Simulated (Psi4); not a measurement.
ZrO: excited-state calculation (part 1 of 2)

- system: ZrO
- method: EOM-CCSD/DZVP, RHF (Psi4 1.11)

The atoms were displaced at random from an optimised geometry.

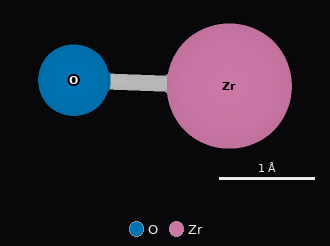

*The structure as given in the input (ball-and-stick view, seen at a tilt). Sticks mark near contacts.*

Input file (job.py):
```python
import psi4

psi4.set_memory('1600 MB')
psi4.set_num_threads(1)
psi4.core.set_output_file('ozr.out', False)

with open('ozr.xyz') as f:
    atoms = ''.join(f.readlines()[2:])
molecule = psi4.geometry('0 1\n' + atoms + 'symmetry c1')

psi4.set_options({
    'basis': 'DZVP',
    'reference': 'rhf',
    'freeze_core': True,
    'scf_type': 'pk',
    'roots_per_irrep': [2],
})

E, wfn = psi4.energy("eom-ccsd", molecule=molecule, return_wfn=True)
print(f'eom-ccsd energy: {E:.10f} Eh')
```

File ozr.xyz:
```
2
OZr
O     -0.128255     0.064862     0.071248
Zr     0.054279    -0.056871     1.701664
```

Hardware: 1 thread of Intel Xeon (Granite Rapids), 16 GiB of memory available, shared host.

Launched with:
```bash
python job.py
```

The program's output:
```
=> Loading Basis Set <=

    Name: DZVP
    Role: ORBITAL
    Keyword: BASIS

         ---------------------------------------------------------
                                   SCF
                              RHF Reference
                        1 Threads,   1525 MiB Core
         ---------------------------------------------------------

  ==> Geometry <==

    Molecular point group: c1
    Full point group: C_inf_v

    Geometry (in Angstrom), charge = 0, multiplicity = 1:

       Center              X                  Y                   Z               Mass
    ------------   -----------------  -----------------  -----------------  -----------------
         O            0.000000000000    -0.000000000000    -1.396636922600    15.994914619570
         ZR          -0.000000000000     0.000000000000     0.248475206558    89.904697700000

  Running in c1 symmetry.

  Rotational constants: A = ************  B =      0.45871  C =      0.45871 [cm^-1]
  Rotational constants: A = ************  B =  13751.69557  C =  13751.69557 [MHz]
  Nuclear repulsion =  102.933231366499683

  Charge       = 0
  Multiplicity = 1
  Electrons    = 48
  Nalpha       = 24
  Nbeta        = 24

  ==> Algorithm <==

  SCF Algorithm Type is PK.
  DIIS enabled.
  MOM disabled.
  Fractional occupation disabled.
  Guess Type is SAD.
  Energy threshold   = 1.00e-08
  Density threshold  = 1.00e-08
  Integral threshold = 1.00e-12

  ==> Primary Basis <==

  Basis Set: DZVP
    Blend: DZVP
    Number of shells: 20
    Number of basis functions: 50
    Number of Cartesian functions: 54
    Spherical Harmonics?: true
    Max angular momentum: 2

  ==> Integral Setup <==

  Using in-core PK algorithm.
   Calculation information:
      Number of atoms:                   2
      Number of AO shells:              20
      Number of primitives:             54
      Number of atomic orbitals:        54
      Number of basis functions:        50

      Integral cutoff                 1.00e-12
      Number of threads:                 1

  Performing in-core PK
  Using 1626900 doubles for integral storage.
  We computed 21514 shell quartets total.
  Whereas there are 22155 unique shell quartets.

  ==> DiskJK: Disk-Based J/K Matrices <==

    J tasked:                  Yes
    K tasked:                  Yes
    wK tasked:                  No
    Memory [MiB]:             1144
    Schwarz Cutoff:          1E-12

  Minimum eigenvalue in the overlap matrix is 2.7702773782E-02.
  Reciprocal condition number of the overlap matrix is 8.7353554388E-03.
    Using symmetric orthogonalization.

  ==> Pre-Iterations <==

  SCF Guess: Superposition of Atomic Densities via on-the-fly atomic UHF (no occupation information).

   -------------------------
    Irrep   Nso     Nmo
   -------------------------
     A         50      50
   -------------------------
    Total      50      50
   -------------------------

  ==> Iterations <==

                        Total Energy        Delta E     RMS |[F,P]|

   @RHF iter SAD: -3612.23942071817055   -3.61224e+03   0.00000e+00
   @RHF iter   1: -3612.99908327368576   -7.59663e-01   1.61657e-02 ADIIS/DIIS
   @RHF iter   2: -3612.36332628962100    6.35757e-01   3.00902e-02 ADIIS/DIIS
   @RHF iter   3: -3613.32897124824240   -9.65645e-01   1.98188e-03 ADIIS/DIIS
   @RHF iter   4: -3613.33336907429566   -4.39783e-03   4.27031e-04 ADIIS/DIIS
   @RHF iter   5: -3613.33380244192722   -4.33368e-04   1.14254e-04 ADIIS/DIIS
   @RHF iter   6: -3613.33388585425428   -8.34123e-05   4.47694e-05 DIIS
   @RHF iter   7: -3613.33390665223260   -2.07980e-05   1.54020e-05 DIIS
   @RHF iter   8: -3613.33390846692600   -1.81469e-06   4.16050e-06 DIIS
   @RHF iter   9: -3613.33390853014589   -6.32199e-08   1.12186e-06 DIIS
   @RHF iter  10: -3613.33390853782339   -7.67750e-09   4.20192e-07 DIIS
   @RHF iter  11: -3613.33390853915398   -1.33059e-09   8.43352e-08 DIIS
   @RHF iter  12: -3613.33390853919900   -4.50200e-11   7.59461e-09 DIIS
  Energy and wave function converged.

  ==> Post-Iterations <==

    Orbital Energies [Eh]
    ---------------------

    Doubly Occupied:

       1A   -650.746094     2A    -91.453416     3A    -83.595498
       4A    -83.595498     5A    -83.592820     6A    -20.546323
       7A    -16.161303     8A    -13.136504     9A    -13.136504
      10A    -13.125803    11A     -7.638459    12A     -7.638459
      13A     -7.634042    14A     -7.632526    15A     -7.632526
      16A     -2.531522    17A     -1.681125    18A     -1.582677
      19A     -1.582677    20A     -1.171104    21A     -0.529991
      22A     -0.529991    23A     -0.525405    24A     -0.238681

    Virtual:

      25A      0.015408    26A      0.015408    27A      0.026136
      28A      0.026136    29A      0.047610    30A      0.112870
      31A      0.120650    32A      0.120650    33A      0.128292
      34A      0.128292    35A      0.147282    36A      0.147282
      37A      0.157981    38A      0.307984    39A      0.714573
      40A      0.714573    41A      0.855088    42A      0.920411
      43A      0.920411    44A      0.986497    45A      1.729569
      46A      2.054956    47A      2.054956    48A      2.149856
      49A      2.149856    50A      2.376728

    Final Occupation by Irrep:
              A
    DOCC [    24 ]
    NA   [    24 ]
    NB   [    24 ]

  @RHF Final Energy: -3613.33390853919900

   => Energetics <=

    Nuclear Repulsion Energy =            102.9332313664996832
    One-Electron Energy =               -5197.2563884160235830
    Two-Electron Energy =                1480.9892485103246145
    Total Energy =                      -3613.3339085391990011

Computation Completed

Properties will be evaluated at   0.000000,   0.000000,   0.000000 [a0]

Properties computed using the SCF density matrix

 Multipole Moments:

 ------------------------------------------------------------------------------------
     Multipole            Electronic (a.u.)      Nuclear  (a.u.)        Total (a.u.)
 ------------------------------------------------------------------------------------

 L = 1.  Multiply by 2.5417464519 to convert [e a0] to [Debye]
 Dipole X            :         -0.0000000            0.0000000           -0.0000000
 Dipole Y            :         -0.0000000           -0.0000000           -0.0000000
 Dipole Z            :          3.3410352           -2.3320867            1.0089485
 Magnitude           :                                                    1.0089485

 ------------------------------------------------------------------------------------

	total time  =          0 seconds =       0.00 minutes
 MINTS: Wrapper to libmints.

   Calculation information:
      Number of threads:                 1
      Number of atoms:                   2
      Number of AO shells:              20
      Number of SO shells:              20
      Number of primitives:             54
      Number of atomic orbitals:        54
      Number of basis functions:        50

      Number of irreps:                  1
      Integral cutoff                 1.00e-12
      Number of functions per irrep: [  50 ]

 OEINTS: Overlap, kinetic, potential, dipole, and quadrupole integrals
         stored in file 35.

      Computing two-electron integrals...done
      Computed 165865 non-zero two-electron integrals.
        Stored in file 33.

	Wfn Parameters:
	--------------------
	Wavefunction         = CCSD
	Number of irreps     = 1
	Number of MOs        = 50
	Number of active MOs = 31
	AO-Basis             = NONE
	Semicanonical        = false
	Reference            = RHF
	Print Level          = 1

	IRREP	# MOs	# FZDC	# DOCC	# SOCC	# VIRT	# FZVR
	-----	-----	------	------	------	------	------
	 A	   50	    19	    5	    0	    26	    0
	Transforming integrals...
	IWL integrals will be deleted.
	(OO|OO)...
	Presorting SO-basis two-electron integrals.
	Sorting File: SO Ints (nn|nn) nbuckets = 1
	Constructing frozen core operators
	Starting first half-transformation.
	Sorting half-transformed integrals.
	First half integral transformation complete.
	Starting second half-transformation.
	Two-electron integral transformation complete.
	(OO|OV)...
	Starting second half-transformation.
	Two-electron integral transformation complete.
	(OO|VV)...
	Starting second half-transformation.
	Two-electron integral transformation complete.
	(OV|OO)...
	Starting first half-transformation.
	Sorting half-transformed integrals.
	First half integral transformation complete.
	Starting second half-transformation.
	Two-electron integral transformation complete.
	(OV|OV)...
	Starting second half-transformation.
	Two-electron integral transformation complete.
	(OV|VV)...
	Starting second half-transformation.
	Two-electron integral transformation complete.
	(VV|OO)...
	Starting first half-transformation.
	Sorting half-transformed integrals.
	First half integral transformation complete.
	Starting second half-transformation.
	Two-electron integral transformation complete.
	(VV|OV)...
	Starting second half-transformation.
	Two-electron integral transformation complete.
	(VV|VV)...
	Starting second half-transformation.
	Two-electron integral transformation complete.
	Frozen core energy     =  -3690.93588041024941

	Size of irrep 0 of <ab|cd> integrals:      0.457 (MW) /      3.656 (MB)
	Total:                                     0.457 (MW) /      3.656 (MB)

	Size of irrep 0 of <ia|bc> integrals:      0.088 (MW) /      0.703 (MB)
	Total:                                     0.088 (MW) /      0.703 (MB)

	Size of irrep 0 of tijab amplitudes:       0.017 (MW) /      0.135 (MB)
	Total:                                     0.017 (MW) /      0.135 (MB)

	Nuclear Rep. energy          =    102.93323136649968
	SCF energy                   =  -3613.33390853919900
	One-electron energy          =    -44.67217779097198
	Two-electron energy          =     19.34091829551750
	Reference energy             =  -3613.33390853920400

	total time  =          0 seconds =       0.00 minutes
            **************************
            *                        *
            *        CCENERGY        *
            *                        *
            **************************

    Nuclear Rep. energy (wfn)     =  102.933231366499683
    SCF energy          (wfn)     = -3613.333908539199001
    Reference energy    (file100) = -3613.333908539204003

    Input parameters:
    -----------------
    Wave function   =     CCSD
    Reference wfn   =     RHF
    Brueckner       =     No
    Memory (Mbytes) =     1600.0
    Maxiter         =     50
    R_Convergence   =     1.0e-07
    E_Convergence   =     1.0e-06
    Restart         =     Yes
    DIIS            =     Yes
    AO Basis        =     NONE
    ABCD            =     NEW
    Cache Level     =     2
    Cache Type      =     LOW
    Print Level     =     1
    Num. of threads =     1
    # Amps to Print =     10
    Print MP2 Amps? =     No
    Analyze T2 Amps =     No
    Print Pair Ener =     No
    Local CC        =     No
    SCS-MP2         =     False
    SCSN-MP2        =     False
    SCS-CCSD        =     False
```

Run time: the Psi4 run behind this (2 atoms in its input) took 5.7 s of wall time on one thread of Intel Xeon 6975P-C (Granite Rapids). The machine was shared with other jobs, which can slow a run.
